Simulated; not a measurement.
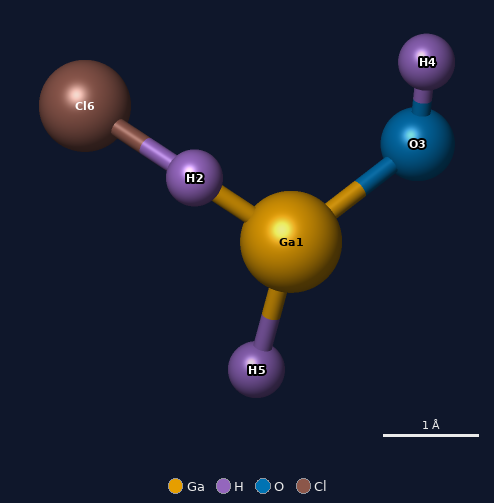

**Figure 1.** The starting structure (ball-and-stick view, seen at a tilt; atoms are numbered from 1 in the order of the input). Sticks mark near contacts.

# Molecular dynamics of GaH₃ClO (part 1 of 5)

GaH₃ClO, multiplicity 2, computed with UKS PBE/def2-SVP.

It belongs to a series of runs on one base structure; here: dynamics from the highest image of the converged band. Figures and captions count atoms from 1; the log counts them from 0 in places.

The input:
```yaml
crystal:
  periodic: [false, false, false]
  atoms:
    - { symbol: Ga, position_ang: [-0.139818, -0.279529, 0.042111] }
    - { symbol: H, position_ang: [-0.038756, -0.961402, 1.688795] }
    - { symbol: O, position_ang: [1.401395, -0.009038, -0.850021] }
    - { symbol: H, position_ang: [2.200844, -0.292668, -0.368817] }
    - { symbol: H, position_ang: [-1.488981, 0.271334, -0.5452] }
    - { symbol: Cl, position_ang: [0.105819, 0.319404, 2.613234] }
magnetization:
  spin_polarized: true
  initial_magnetization: 1
basis:
  gaussian: { orbitals: def2-SVP }
hamiltonian:
  xc: pbe
md:
  timestep: 0.5
  n_steps: 200
  ensemble: nve
  temperature: 100.0
  initial_velocities: maxwell_boltzmann
  seed: 6613
```

Machine: 2 threads of Intel Xeon (Sapphire Rapids), 32 GiB of memory available, shared host.

Command:
```bash
dft run input.yaml --threads 2 --pin off --max-ram 3072MiB --backend cpu --events-out ev --progress --plain --runs-dir out
```

Log:
```
Engine: dft, x86_64-unknown-linux-gnu
Functional definition: PBE
  parameter kappa = 0.804
  parameter beta = 0.06672455060314922
  exchange = pbe_x(kappa = kappa, mu = beta*pi^2/3)
  correlation = pbe_c(beta = beta)
867 factors; their error is unknown
mean field evaluation 1: about -66961.2542 eV, gradient 4.6e1 eV
mean field evaluation 2: about -66847.8582 eV, gradient 1.4e2 eV
mean field evaluation 4: about -66967.6236 eV, gradient 1.5e1 eV
mean field evaluation 8: about -66968.4337 eV, gradient 1.4e-1 eV
mean field evaluation 16: about -66968.3956 eV, gradient 9.4e-5 eV
mean field -66968.39560603 eV, -2461.0431457127 hartree, gradient 3.1e-5 eV, S^2 0.751194; 0 other end points of the search recorded, 0 dependent functions left out
the calculation of the forces begins
reference -66968.39564309 eV, -2461.0431470746 hartree; 30, 29 occupied and 49, 50 virtual orbitals, 867 factors
md step     0: t =     0.00 fs  T =   100.0 K  F+E_penalty+E_count = -66968.39560603 eV  E_kin = 0.051704 eV  conserved = -66968.34390203 eV  (29 SCF iters)
these checks for a lower state are left out or cut short: starts, cluster_reference, orbital_swaps, neighbouring_geometries, increment
867 factors; their error is unknown
mean field -66968.39503631 eV, -2461.0431247759 hartree, gradient 4.4e-5 eV, S^2 0.751199; 0 other end points of the search recorded, 0 dependent functions left out
the calculation of the forces begins
reference -66968.39507339 eV, -2461.0431261386 hartree; 30, 29 occupied and 49, 50 virtual orbitals, 867 factors
md step     1: t =     0.50 fs  T =    98.9 K  F+E_penalty+E_count = -66968.39503631 eV  E_kin = 0.051142 eV  conserved = -66968.34389417 eV  (30 SCF iters)
[... from here on the SCF iterations and repeated set-up lines of each step are left out, up to the last step ...]
md step     2: t =     1.00 fs  T =    96.1 K  F+E_penalty+E_count = -66968.39354579 eV  E_kin = 0.049671 eV  conserved = -66968.34387457 eV  (30 SCF iters)
md step     3: t =     1.50 fs  T =    92.0 K  F+E_penalty+E_count = -66968.39144364 eV  E_kin = 0.047593 eV  conserved = -66968.34385080 eV  (30 SCF iters)
md step     4: t =     2.00 fs  T =    87.6 K  F+E_penalty+E_count = -66968.38910428 eV  E_kin = 0.045273 eV  conserved = -66968.34383106 eV  (30 SCF iters)
md step     5: t =     2.50 fs  T =    83.2 K  F+E_penalty+E_count = -66968.38683900 eV  E_kin = 0.043018 eV  conserved = -66968.34382096 eV  (30 SCF iters)
md step     6: t =     3.00 fs  T =    79.3 K  F+E_penalty+E_count = -66968.38480752 eV  E_kin = 0.040986 eV  conserved = -66968.34382170 eV  (29 SCF iters)
md step     7: t =     3.50 fs  T =    75.8 K  F+E_penalty+E_count = -66968.38299926 eV  E_kin = 0.039169 eV  conserved = -66968.34382981 eV  (29 SCF iters)
md step     8: t =     4.00 fs  T =    72.4 K  F+E_penalty+E_count = -66968.38128782 eV  E_kin = 0.037449 eV  conserved = -66968.34383871 eV  (29 SCF iters)
md step     9: t =     4.50 fs  T =    69.0 K  F+E_penalty+E_count = -66968.37953424 eV  E_kin = 0.035693 eV  conserved = -66968.34384155 eV  (29 SCF iters)
md step    10: t =     5.00 fs  T =    65.5 K  F+E_penalty+E_count = -66968.37769284 eV  E_kin = 0.033858 eV  conserved = -66968.34383478 eV  (29 SCF iters)
md step    11: t =     5.50 fs  T =    62.0 K  F+E_penalty+E_count = -66968.37586642 eV  E_kin = 0.032046 eV  conserved = -66968.34382029 eV  (29 SCF iters)
md step    12: t =     6.00 fs  T =    58.9 K  F+E_penalty+E_count = -66968.37427557 eV  E_kin = 0.030470 eV  conserved = -66968.34380516 eV  (26 SCF iters)
md step    13: t =     6.50 fs  T =    56.8 K  F+E_penalty+E_count = -66968.37314838 eV  E_kin = 0.029350 eV  conserved = -66968.34379842 eV  (26 SCF iters)
md step    14: t =     7.00 fs  T =    55.7 K  F+E_penalty+E_count = -66968.37258433 eV  E_kin = 0.028779 eV  conserved = -66968.34380551 eV  (26 SCF iters)
md step    15: t =     7.50 fs  T =    55.4 K  F+E_penalty+E_count = -66968.37247108 eV  E_kin = 0.028646 eV  conserved = -66968.34382501 eV  (26 SCF iters)
md step    16: t =     8.00 fs  T =    55.4 K  F+E_penalty+E_count = -66968.37250679 eV  E_kin = 0.028658 eV  conserved = -66968.34384892 eV  (27 SCF iters)
md step    17: t =     8.50 fs  T =    55.0 K  F+E_penalty+E_count = -66968.37232166 eV  E_kin = 0.028455 eV  conserved = -66968.34386715 eV  (30 SCF iters)
md step    18: t =     9.00 fs  T =    53.7 K  F+E_penalty+E_count = -66968.37163473 eV  E_kin = 0.027762 eV  conserved = -66968.34387260 eV  (30 SCF iters)
md step    19: t =     9.50 fs  T =    51.3 K  F+E_penalty+E_count = -66968.37036624 eV  E_kin = 0.026503 eV  conserved = -66968.34386354 eV  (29 SCF iters)
md step    20: t =    10.00 fs  T =    48.0 K  F+E_penalty+E_count = -66968.36865941 eV  E_kin = 0.024815 eV  conserved = -66968.34384485 eV  (30 SCF iters)
md step    21: t =    10.50 fs  T =    44.5 K  F+E_penalty+E_count = -66968.36680791 eV  E_kin = 0.022984 eV  conserved = -66968.34382428 eV  (26 SCF iters)
md step    22: t =    11.00 fs  T =    41.2 K  F+E_penalty+E_count = -66968.36513403 eV  E_kin = 0.021324 eV  conserved = -66968.34380963 eV  (26 SCF iters)
md step    23: t =    11.50 fs  T =    38.8 K  F+E_penalty+E_count = -66968.36386926 eV  E_kin = 0.020064 eV  conserved = -66968.34380521 eV  (26 SCF iters)
md step    24: t =    12.00 fs  T =    37.3 K  F+E_penalty+E_count = -66968.36308577 eV  E_kin = 0.019275 eV  conserved = -66968.34381067 eV  (26 SCF iters)
md step    25: t =    12.50 fs  T =    36.5 K  F+E_penalty+E_count = -66968.36270053 eV  E_kin = 0.018879 eV  conserved = -66968.34382151 eV  (26 SCF iters)
md step    26: t =    13.00 fs  T =    36.2 K  F+E_penalty+E_count = -66968.36254654 eV  E_kin = 0.018716 eV  conserved = -66968.34383094 eV  (27 SCF iters)
md step    27: t =    13.50 fs  T =    36.1 K  F+E_penalty+E_count = -66968.36247939 eV  E_kin = 0.018646 eV  conserved = -66968.34383304 eV  (27 SCF iters)
md step    28: t =    14.00 fs  T =    36.1 K  F+E_penalty+E_count = -66968.36246808 eV  E_kin = 0.018642 eV  conserved = -66968.34382592 eV  (26 SCF iters)
md step    29: t =    14.50 fs  T =    36.4 K  F+E_penalty+E_count = -66968.36262143 eV  E_kin = 0.018808 eV  conserved = -66968.34381392 eV  (27 SCF iters)
md step    30: t =    15.00 fs  T =    37.4 K  F+E_penalty+E_count = -66968.36312511 eV  E_kin = 0.019321 eV  conserved = -66968.34380460 eV  (26 SCF iters)
md step    31: t =    15.50 fs  T =    39.3 K  F+E_penalty+E_count = -66968.36411958 eV  E_kin = 0.020314 eV  conserved = -66968.34380574 eV  (25 SCF iters)
md step    32: t =    16.00 fs  T =    42.1 K  F+E_penalty+E_count = -66968.36558226 eV  E_kin = 0.021762 eV  conserved = -66968.34382015 eV  (25 SCF iters)
md step    33: t =    16.50 fs  T =    45.3 K  F+E_penalty+E_count = -66968.36728846 eV  E_kin = 0.023445 eV  conserved = -66968.34384302 eV  (26 SCF iters)
md step    34: t =    17.00 fs  T =    48.4 K  F+E_penalty+E_count = -66968.36888285 eV  E_kin = 0.025018 eV  conserved = -66968.34386472 eV  (26 SCF iters)
md step    35: t =    17.50 fs  T =    50.6 K  F+E_penalty+E_count = -66968.37002587 eV  E_kin = 0.026150 eV  conserved = -66968.34387604 eV  (26 SCF iters)
md step    36: t =    18.00 fs  T =    51.6 K  F+E_penalty+E_count = -66968.37053772 eV  E_kin = 0.026665 eV  conserved = -66968.34387244 eV  (26 SCF iters)
md step    37: t =    18.50 fs  T =    51.5 K  F+E_penalty+E_count = -66968.37047013 eV  E_kin = 0.026614 eV  conserved = -66968.34385594 eV  (26 SCF iters)
md step    38: t =    19.00 fs  T =    50.8 K  F+E_penalty+E_count = -66968.37007740 eV  E_kin = 0.026244 eV  conserved = -66968.34383339 eV  (26 SCF iters)
md step    39: t =    19.50 fs  T =    50.1 K  F+E_penalty+E_count = -66968.36970978 eV  E_kin = 0.025896 eV  conserved = -66968.34381334 eV  (26 SCF iters)
md step    40: t =    20.00 fs  T =    50.1 K  F+E_penalty+E_count = -66968.36968008 eV  E_kin = 0.025878 eV  conserved = -66968.34380219 eV  (26 SCF iters)
md step    41: t =    20.50 fs  T =    51.0 K  F+E_penalty+E_count = -66968.37016029 eV  E_kin = 0.026357 eV  conserved = -66968.34380282 eV  (26 SCF iters)
md step    42: t =    21.00 fs  T =    52.9 K  F+E_penalty+E_count = -66968.37114159 eV  E_kin = 0.027329 eV  conserved = -66968.34381255 eV  (26 SCF iters)
md step    43: t =    21.50 fs  T =    55.4 K  F+E_penalty+E_count = -66968.37247323 eV  E_kin = 0.028648 eV  conserved = -66968.34382529 eV  (26 SCF iters)
md step    44: t =    22.00 fs  T =    58.3 K  F+E_penalty+E_count = -66968.37395813 eV  E_kin = 0.030124 eV  conserved = -66968.34383382 eV  (30 SCF iters)
md step    45: t =    22.50 fs  T =    61.2 K  F+E_penalty+E_count = -66968.37546489 eV  E_kin = 0.031632 eV  conserved = -66968.34383323 eV  (26 SCF iters)
md step    46: t =    23.00 fs  T =    64.2 K  F+E_penalty+E_count = -66968.37700269 eV  E_kin = 0.033179 eV  conserved = -66968.34382379 eV  (26 SCF iters)
md step    47: t =    23.50 fs  T =    67.5 K  F+E_penalty+E_count = -66968.37871635 eV  E_kin = 0.034905 eV  conserved = -66968.34381122 eV  (26 SCF iters)
md step    48: t =    24.00 fs  T =    71.5 K  F+E_penalty+E_count = -66968.38079658 eV  E_kin = 0.036992 eV  conserved = -66968.34380421 eV  (26 SCF iters)
md step    49: t =    24.50 fs  T =    76.5 K  F+E_penalty+E_count = -66968.38334667 eV  E_kin = 0.039537 eV  conserved = -66968.34380954 eV  (26 SCF iters)
md step    50: t =    25.00 fs  T =    82.1 K  F+E_penalty+E_count = -66968.38627987 eV  E_kin = 0.042452 eV  conserved = -66968.34382781 eV  (26 SCF iters)
md step    51: t =    25.50 fs  T =    87.9 K  F+E_penalty+E_count = -66968.38931070 eV  E_kin = 0.045458 eV  conserved = -66968.34385280 eV  (25 SCF iters)
md step    52: t =    26.00 fs  T =    93.2 K  F+E_penalty+E_count = -66968.39205043 eV  E_kin = 0.048176 eV  conserved = -66968.34387463 eV  (27 SCF iters)
md step    53: t =    26.50 fs  T =    97.2 K  F+E_penalty+E_count = -66968.39415834 eV  E_kin = 0.050273 eV  conserved = -66968.34388499 eV  (30 SCF iters)
md step    54: t =    27.00 fs  T =    99.8 K  F+E_penalty+E_count = -66968.39547108 eV  E_kin = 0.051590 eV  conserved = -66968.34388077 eV  (28 SCF iters)
md step    55: t =    27.50 fs  T =   100.9 K  F+E_penalty+E_count = -66968.39605207 eV  E_kin = 0.052187 eV  conserved = -66968.34386488 eV  (28 SCF iters)
md step    56: t =    28.00 fs  T =   101.2 K  F+E_penalty+E_count = -66968.39614756 eV  E_kin = 0.052303 eV  conserved = -66968.34384422 eV  (26 SCF iters)
md step    57: t =    28.50 fs  T =   101.1 K  F+E_penalty+E_count = -66968.39607928 eV  E_kin = 0.052253 eV  conserved = -66968.34382646 eV  (26 SCF iters)
md step    58: t =    29.00 fs  T =   101.2 K  F+E_penalty+E_count = -66968.39612401 eV  E_kin = 0.052307 eV  conserved = -66968.34381692 eV  (26 SCF iters)
md step    59: t =    29.50 fs  T =   101.8 K  F+E_penalty+E_count = -66968.39642864 eV  E_kin = 0.052611 eV  conserved = -66968.34381722 eV  (26 SCF iters)
md step    60: t =    30.00 fs  T =   102.8 K  F+E_penalty+E_count = -66968.39698762 eV  E_kin = 0.053163 eV  conserved = -66968.34382419 eV  (26 SCF iters)
md step    61: t =    30.50 fs  T =   104.2 K  F+E_penalty+E_count = -66968.39768989 eV  E_kin = 0.053858 eV  conserved = -66968.34383193 eV  (26 SCF iters)
md step    62: t =    31.00 fs  T =   105.6 K  F+E_penalty+E_count = -66968.39841131 eV  E_kin = 0.054577 eV  conserved = -66968.34383472 eV  (29 SCF iters)
md step    63: t =    31.50 fs  T =   106.9 K  F+E_penalty+E_count = -66968.39910926 eV  E_kin = 0.055280 eV  conserved = -66968.34382894 eV  (29 SCF iters)
md step    64: t =    32.00 fs  T =   108.4 K  F+E_penalty+E_count = -66968.39987456 eV  E_kin = 0.056058 eV  conserved = -66968.34381627 eV  (29 SCF iters)
md step    65: t =    32.50 fs  T =   110.4 K  F+E_penalty+E_count = -66968.40090355 eV  E_kin = 0.057100 eV  conserved = -66968.34380326 eV  (29 SCF iters)
md step    66: t =    33.00 fs  T =   113.3 K  F+E_penalty+E_count = -66968.40239699 eV  E_kin = 0.058599 eV  conserved = -66968.34379806 eV  (29 SCF iters)
md step    67: t =    33.50 fs  T =   117.3 K  F+E_penalty+E_count = -66968.40443450 eV  E_kin = 0.060629 eV  conserved = -66968.34380593 eV  (29 SCF iters)
md step    68: t =    34.00 fs  T =   122.0 K  F+E_penalty+E_count = -66968.40689538 eV  E_kin = 0.063070 eV  conserved = -66968.34382547 eV  (29 SCF iters)
md step    69: t =    34.50 fs  T =   126.9 K  F+E_penalty+E_count = -66968.40947751 eV  E_kin = 0.065628 eV  conserved = -66968.34384960 eV  (29 SCF iters)
md step    70: t =    35.00 fs  T =   131.4 K  F+E_penalty+E_count = -66968.41180747 eV  E_kin = 0.067939 eV  conserved = -66968.34386890 eV  (29 SCF iters)
md step    71: t =    35.50 fs  T =   134.8 K  F+E_penalty+E_count = -66968.41358635 eV  E_kin = 0.069710 eV  conserved = -66968.34387659 eV  (29 SCF iters)
md step    72: t =    36.00 fs  T =   137.0 K  F+E_penalty+E_count = -66968.41469661 eV  E_kin = 0.070825 eV  conserved = -66968.34387142 eV  (29 SCF iters)
md step    73: t =    36.50 fs  T =   138.0 K  F+E_penalty+E_count = -66968.41522310 eV  E_kin = 0.071366 eV  conserved = -66968.34385746 eV  (29 SCF iters)
md step    74: t =    37.00 fs  T =   138.4 K  F+E_penalty+E_count = -66968.41538863 eV  E_kin = 0.071546 eV  conserved = -66968.34384230 eV  (29 SCF iters)
md step    75: t =    37.50 fs  T =   138.5 K  F+E_penalty+E_count = -66968.41543980 eV  E_kin = 0.071607 eV  conserved = -66968.34383285 eV  (29 SCF iters)
md step    76: t =    38.00 fs  T =   138.7 K  F+E_penalty+E_count = -66968.41553793 eV  E_kin = 0.071705 eV  conserved = -66968.34383294 eV  (29 SCF iters)
md step    77: t =    38.50 fs  T =   139.0 K  F+E_penalty+E_count = -66968.41569938 eV  E_kin = 0.071856 eV  conserved = -66968.34384295 eV  (29 SCF iters)
md step    78: t =    39.00 fs  T =   139.2 K  F+E_penalty+E_count = -66968.41580231 eV  E_kin = 0.071947 eV  conserved = -66968.34385554 eV  (29 SCF iters)
md step    79: t =    39.50 fs  T =   138.9 K  F+E_penalty+E_count = -66968.41567242 eV  E_kin = 0.071808 eV  conserved = -66968.34386417 eV  (29 SCF iters)
md step    80: t =    40.00 fs  T =   138.0 K  F+E_penalty+E_count = -66968.41519530 eV  E_kin = 0.071333 eV  conserved = -66968.34386228 eV  (29 SCF iters)
md step    81: t =    40.50 fs  T =   136.5 K  F+E_penalty+E_count = -66968.41442097 eV  E_kin = 0.070574 eV  conserved = -66968.34384704 eV  (29 SCF iters)
md step    82: t =    41.00 fs  T =   135.0 K  F+E_penalty+E_count = -66968.41360341 eV  E_kin = 0.069781 eV  conserved = -66968.34382199 eV  (29 SCF iters)
md step    83: t =    41.50 fs  T =   134.1 K  F+E_penalty+E_count = -66968.41314320 eV  E_kin = 0.069347 eV  conserved = -66968.34379613 eV  (29 SCF iters)
md step    84: t =    42.00 fs  T =   134.7 K  F+E_penalty+E_count = -66968.41344730 eV  E_kin = 0.069667 eV  conserved = -66968.34378008 eV  (29 SCF iters)
md step    85: t =    42.50 fs  T =   137.3 K  F+E_penalty+E_count = -66968.41476564 eV  E_kin = 0.070985 eV  conserved = -66968.34378085 eV  (26 SCF iters)
md step    86: t =    43.00 fs  T =   141.7 K  F+E_penalty+E_count = -66968.41708424 eV  E_kin = 0.073286 eV  conserved = -66968.34379826 eV  (26 SCF iters)
md step    87: t =    43.50 fs  T =   147.6 K  F+E_penalty+E_count = -66968.42012805 eV  E_kin = 0.076303 eV  conserved = -66968.34382553 eV  (26 SCF iters)
md step    88: t =    44.00 fs  T =   154.0 K  F+E_penalty+E_count = -66968.42346628 eV  E_kin = 0.079615 eV  conserved = -66968.34385164 eV  (31 SCF iters)
md step    89: t =    44.50 fs  T =   160.1 K  F+E_penalty+E_count = -66968.42666921 eV  E_kin = 0.082798 eV  conserved = -66968.34387097 eV  (28 SCF iters)
md step    90: t =    45.00 fs  T =   165.5 K  F+E_penalty+E_count = -66968.42942548 eV  E_kin = 0.085546 eV  conserved = -66968.34387932 eV  (29 SCF iters)
md step    91: t =    45.50 fs  T =   169.7 K  F+E_penalty+E_count = -66968.43159565 eV  E_kin = 0.087717 eV  conserved = -66968.34387865 eV  (29 SCF iters)
md step    92: t =    46.00 fs  T =   172.7 K  F+E_penalty+E_count = -66968.43318214 eV  E_kin = 0.089308 eV  conserved = -66968.34387382 eV  (29 SCF iters)
md step    93: t =    46.50 fs  T =   174.8 K  F+E_penalty+E_count = -66968.43425347 eV  E_kin = 0.090384 eV  conserved = -66968.34386972 eV  (28 SCF iters)
md step    94: t =    47.00 fs  T =   176.0 K  F+E_penalty+E_count = -66968.43486688 eV  E_kin = 0.090998 eV  conserved = -66968.34386933 eV  (29 SCF iters)
md step    95: t =    47.50 fs  T =   176.3 K  F+E_penalty+E_count = -66968.43502551 eV  E_kin = 0.091154 eV  conserved = -66968.34387180 eV  (28 SCF iters)
md step    96: t =    48.00 fs  T =   175.7 K  F+E_penalty+E_count = -66968.43469125 eV  E_kin = 0.090818 eV  conserved = -66968.34387301 eV  (28 SCF iters)
md step    97: t =    48.50 fs  T =   174.0 K  F+E_penalty+E_count = -66968.43384751 eV  E_kin = 0.089980 eV  conserved = -66968.34386762 eV  (27 SCF iters)
md step    98: t =    49.00 fs  T =   171.6 K  F+E_penalty+E_count = -66968.43258245 eV  E_kin = 0.088731 eV  conserved = -66968.34385185 eV  (28 SCF iters)
md step    99: t =    49.50 fs  T =   168.9 K  F+E_penalty+E_count = -66968.43114815 eV  E_kin = 0.087322 eV  conserved = -66968.34382601 eV  (28 SCF iters)
md step   100: t =    50.00 fs  T =   166.6 K  F+E_penalty+E_count = -66968.42995244 eV  E_kin = 0.086156 eV  conserved = -66968.34379605 eV  (26 SCF iters)
md step   101: t =    50.50 fs  T =   165.7 K  F+E_penalty+E_count = -66968.42946424 eV  E_kin = 0.085692 eV  conserved = -66968.34377194 eV  (26 SCF iters)
md step   102: t =    51.00 fs  T =   166.9 K  F+E_penalty+E_count = -66968.43005890 eV  E_kin = 0.086296 eV  conserved = -66968.34376331 eV  (26 SCF iters)
md step   103: t =    51.50 fs  T =   170.4 K  F+E_penalty+E_count = -66968.43187021 eV  E_kin = 0.088096 eV  conserved = -66968.34377455 eV  (26 SCF iters)
md step   104: t =    52.00 fs  T =   175.8 K  F+E_penalty+E_count = -66968.43472319 eV  E_kin = 0.090921 eV  conserved = -66968.34380263 eV  (28 SCF iters)
md step   105: t =    52.50 fs  T =   182.5 K  F+E_penalty+E_count = -66968.43818277 eV  E_kin = 0.094344 eV  conserved = -66968.34383837 eV  (29 SCF iters)
md step   106: t =    53.00 fs  T =   189.2 K  F+E_penalty+E_count = -66968.44169429 eV  E_kin = 0.097823 eV  conserved = -66968.34387156 eV  (29 SCF iters)
md step   107: t =    53.50 fs  T =   195.1 K  F+E_penalty+E_count = -66968.44474517 eV  E_kin = 0.100850 eV  conserved = -66968.34389487 eV  (29 SCF iters)
md step   108: t =    54.00 fs  T =   199.4 K  F+E_penalty+E_count = -66968.44698128 eV  E_kin = 0.103075 eV  conserved = -66968.34390597 eV  (29 SCF iters)
md step   109: t =    54.50 fs  T =   201.8 K  F+E_penalty+E_count = -66968.44824547 eV  E_kin = 0.104339 eV  conserved = -66968.34390669 eV  (29 SCF iters)
md step   110: t =    55.00 fs  T =   202.4 K  F+E_penalty+E_count = -66968.44855052 eV  E_kin = 0.104650 eV  conserved = -66968.34390050 eV  (29 SCF iters)
md step   111: t =    55.50 fs  T =   201.4 K  F+E_penalty+E_count = -66968.44802335 eV  E_kin = 0.104133 eV  conserved = -66968.34389040 eV  (29 SCF iters)
md step   112: t =    56.00 fs  T =   199.2 K  F+E_penalty+E_count = -66968.44685581 eV  E_kin = 0.102979 eV  conserved = -66968.34387721 eV  (28 SCF iters)
```

Cost: the PBE/def2-SVP dynamics run behind this (6 atoms in its input) took 3.1 min on 2 threads of Intel Xeon Platinum 8488C (Sapphire Rapids). The machine was shared, so the time is rough. The program was a development build.
